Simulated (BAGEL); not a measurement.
# CH6BS− (SMILES [BH3-]SC): PBE0/cc-pVDZ (density fitting with qzvpp-jkfit)

What is the energy change on altering one bond length of CH6BS− at PBE0/cc-pVDZ (density fitting with qzvpp-jkfit)? 

Program for the calculation: BAGEL 1.2.2.

2 further runs of the same task are left out: 2 set aside as unsound or not needed.

## (1) The structure to begin with

CH6BS− has 9 atoms, charge -1, and is taken as a singlet. SMILES: `[BH3-]SC`. Geometry: relaxed at GFN2-xTB.

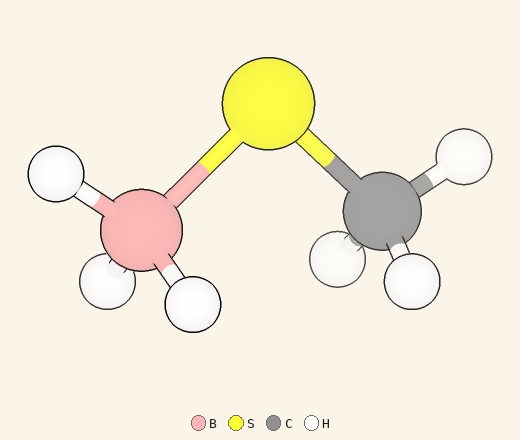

The structure, seen from a chosen angle (boron pink, sulfur yellow, carbon grey, hydrogen white).

## (2) A single-point energy at PBE0/cc-pVDZ (density fitting with qzvpp-jkfit)

Input file calc.json:

```json
{ "bagel" : [

{
  "title" : "molecule",
  "basis" : "cc-pvdz.json",
  "df_basis" : "qzvpp-jkfit",
  "angstrom" : true,
  "geometry" : [
    { "atom" : "B", "xyz" : [   -0.618650,    0.654210,   -1.106450 ] },
    { "atom" : "S", "xyz" : [    1.109260,    0.563060,   -0.203960 ] },
    { "atom" : "C", "xyz" : [    0.645970,   -0.629560,    1.087830 ] },
    { "atom" : "H", "xyz" : [   -0.878720,   -0.466720,   -1.485030 ] },
    { "atom" : "H", "xyz" : [   -0.491280,    1.422310,   -2.023830 ] },
    { "atom" : "H", "xyz" : [   -1.423490,    1.049130,   -0.291080 ] },
    { "atom" : "H", "xyz" : [   -0.177570,   -0.222320,    1.673300 ] },
    { "atom" : "H", "xyz" : [    0.327520,   -1.560850,    0.620290 ] },
    { "atom" : "H", "xyz" : [    1.506950,   -0.809250,    1.728930 ] }
  ]
},
{
  "title" : "ks",
  "xc_func" : "pbe0",
  "charge" : -1
},
{
  "title" : "print",
  "file" : "orbitals.molden",
  "orbitals" : true
}

]}
```

The basis set cc-pVDZ is read from a file made from the Basis Set Exchange's data (not shown).

Started as:

```sh
$ BAGEL_NUM_THREADS=1 BAGEL calc.json > calc.out
```

The program printed:

```text
* using 1 threads per process

  ===============================================================
  ===============================================================

  *** Geometry ***

  { "atom" : "B", "xyz" : [     -1.169079,      1.236278,     -2.090887 ] },
  { "atom" : "S", "xyz" : [      2.096198,      1.064029,     -0.385429 ] },
  { "atom" : "C", "xyz" : [      1.220706,     -1.189696,      2.055701 ] },
  { "atom" : "H", "xyz" : [     -1.660540,     -0.881973,     -2.806300 ] },
  { "atom" : "H", "xyz" : [     -0.928385,      2.687776,     -3.824484 ] },
  { "atom" : "H", "xyz" : [     -2.690006,      1.982568,     -0.550061 ] },
  { "atom" : "H", "xyz" : [     -0.335559,     -0.420124,      3.162079 ] },
  { "atom" : "H", "xyz" : [      0.618923,     -2.949579,      1.172178 ] },
  { "atom" : "H", "xyz" : [      2.847723,     -1.529261,      3.267204 ] },

  Number of auxiliary basis functions:      386

  Since a DF basis is specified, we compute 2- and 3-index integrals:
    o Being stored without compression. Storage requirement is 0.018 GB

  Number of basis functions:       76
  Number of electrons      :       33

    * METHOD: MOLECULE                             0.41

  *** Kohn-Sham DFT ***

    * Removing 15661 points whose weight is below 1.00e-10
    * Grid points: 118493

  === Nuclear Repulsion ===
    99.4017758891

       - DIIS with orbital gradients will be used.

  === KS iteration (pbe0 / cc-pvdz.json) ===
      0       -424.19538314          0.11964140           0.71
      1       -358.44795248          0.17688629           0.66
      2       -419.53703924          0.09313828           0.59
      3       -449.41152453          0.10776116           0.63
      4       -449.06552787          0.12014730           0.60
      5       -456.26875670          0.10217873           0.62
      6       -456.29384884          0.10236107           0.46
      7       -457.54313130          0.09279683           0.58
      8       -427.24900094          0.15816477           0.64
      9       -464.15181228          0.03039287           0.76
     10       -464.29308509          0.02671829           0.64
     11       -464.56307117          0.00208747           0.61
     12       -464.56446080          0.00087332           0.59
     13       -464.56477096          0.00026881           0.58
     14       -464.56479907          0.00005415           0.60
     15       -464.56480016          0.00001170           0.67
     16       -464.56480023          0.00000433           0.67
     17       -464.56480024          0.00000116           0.66
     18       -464.56480024          0.00000032           0.66
     19       -464.56480024          0.00000007           0.67
     20       -464.56480024          0.00000004           0.71
     21       -464.56480024          0.00000001           0.69
     22       -464.56480024          0.00000000           0.69
    * SCF iteration converged.

    * Permanent dipole moment:
           (   -0.955282,     0.742342,    -1.370608) a.u.

    * METHOD: KS                                  16.35

    * METHOD: PRINT                                0.01

  ===============================================================
```

Wall time 17 s (1 thread of Intel Xeon at 2.50GHz (Skylake/Cascade Lake), shared host); peak memory 0.41 GiB.

## (3) The distorted shape

Input file calc.json:

```json
{ "bagel" : [

{
  "title" : "molecule",
  "basis" : "cc-pvdz.json",
  "df_basis" : "qzvpp-jkfit",
  "angstrom" : true,
  "geometry" : [
    { "atom" : "B", "xyz" : [      -0.570877,       0.793920,      -1.036311 ] },
    { "atom" : "S", "xyz" : [       1.157033,       0.702770,      -0.133821 ] },
    { "atom" : "C", "xyz" : [       0.693743,      -0.489850,       1.157969 ] },
    { "atom" : "H", "xyz" : [      -0.830947,      -0.327010,      -1.414891 ] },
    { "atom" : "H", "xyz" : [      -0.443507,       1.562020,      -1.953691 ] },
    { "atom" : "H", "xyz" : [      -1.375717,       1.188840,      -0.220941 ] },
    { "atom" : "H", "xyz" : [      -0.129797,      -0.082610,       1.743439 ] },
    { "atom" : "H", "xyz" : [       0.327520,      -1.560850,       0.620290 ] },
    { "atom" : "H", "xyz" : [       1.554723,      -0.669540,       1.799069 ] }
  ]
},

{ "title" : "ks", "xc_func" : "pbe0", "charge" : -1 },

{ "title" : "print", "file" : "orbitals.molden", "orbitals" : true }

]}
```

The basis set cc-pVDZ is read from a file made from the Basis Set Exchange's data (not shown).

Started as:

```sh
$ BAGEL_NUM_THREADS=1 BAGEL calc.json > calc.out
```

The program printed:

```text
* using 1 threads per process

  ===============================================================
  ===============================================================

  *** Geometry ***

  { "atom" : "B", "xyz" : [     -1.078801,      1.500291,     -1.958344 ] },
  { "atom" : "S", "xyz" : [      2.186475,      1.328043,     -0.252885 ] },
  { "atom" : "C", "xyz" : [      1.310984,     -0.925682,      2.188244 ] },
  { "atom" : "H", "xyz" : [     -1.570262,     -0.617959,     -2.673756 ] },
  { "atom" : "H", "xyz" : [     -0.838107,      2.951790,     -3.691941 ] },
  { "atom" : "H", "xyz" : [     -2.599728,      2.246582,     -0.417518 ] },
  { "atom" : "H", "xyz" : [     -0.245281,     -0.156110,      3.294622 ] },
  { "atom" : "H", "xyz" : [      0.618923,     -2.949579,      1.172178 ] },
  { "atom" : "H", "xyz" : [      2.938001,     -1.265247,      3.399748 ] },

  Number of auxiliary basis functions:      386

  Since a DF basis is specified, we compute 2- and 3-index integrals:
    o Being stored without compression. Storage requirement is 0.018 GB

  Number of basis functions:       76
  Number of electrons      :       33

    * METHOD: MOLECULE                             0.43

  *** Kohn-Sham DFT ***

    * Removing 15443 points whose weight is below 1.00e-10
    * Grid points: 118711

  === Nuclear Repulsion ===
    98.7968059750

       - DIIS with orbital gradients will be used.

  === KS iteration (pbe0 / cc-pvdz.json) ===
      0       -423.89188560          0.11336857           0.64
      1       -358.30290181          0.17558026           0.67
      2       -419.71822536          0.09142293           0.67
      3       -449.53566667          0.10731609           0.72
      4       -448.87810998          0.12050766           0.74
      5       -456.27422926          0.10080581           0.68
      6       -456.31250232          0.10092010           0.64
      7       -457.41161797          0.09322387           0.69
      8       -427.41908347          0.15550507           0.68
      9       -464.16529185          0.02906146           0.62
     10       -464.33003957          0.02409308           0.70
     11       -464.55337431          0.00201555           0.68
     12       -464.55473856          0.00068859           0.65
     13       -464.55492487          0.00024187           0.66
     14       -464.55494922          0.00006036           0.62
     15       -464.55495069          0.00001093           0.72
     16       -464.55495074          0.00000266           0.61
     17       -464.55495075          0.00000071           0.69
     18       -464.55495075          0.00000021           0.58
     19       -464.55495075          0.00000012           0.59
     20       -464.55495075          0.00000003           0.55
     21       -464.55495075          0.00000001           0.70
     22       -464.55495075          0.00000000           0.65
    * SCF iteration converged.

    * Permanent dipole moment:
           (   -0.971215,     0.656310,    -1.356357) a.u.

    * METHOD: KS                                  17.10

    * METHOD: PRINT                                0.01

  ===============================================================
```

Wall time 19 s (1 thread of Intel Xeon at 2.50GHz (Skylake/Cascade Lake), shared host); peak memory 0.41 GiB.

## (4) Results

At PBE0/cc-pVDZ (density fitting with qzvpp-jkfit):

| quantity | value |
| --- | --- |
| first shape: total energy | -464.56480 Eh |
| first shape: HOMO energy | -0.22 eV |
| first shape: LUMO energy | 6.45 eV |
| first shape: HOMO–LUMO gap (to an unbound level, set by the basis) | 6.66 eV |
| distorted shape: total energy | -464.55495 Eh |
| distorted shape: HOMO energy | -0.28 eV |
| distorted shape: LUMO energy | 6.16 eV |
| distorted shape: HOMO–LUMO gap (to an unbound level, set by the basis) | 6.44 eV |
| energy change with the C3–H8 bond stretched from 1.090 to 1.253 Å | 0.268 eV |

What this shows: With the C3–H8 bond stretched from 1.090 to 1.253 Å the energy rises by 0.27 eV (6.2 kcal/mol). The first shape isn't relaxed at this level, so the change isn't measured from a minimum.
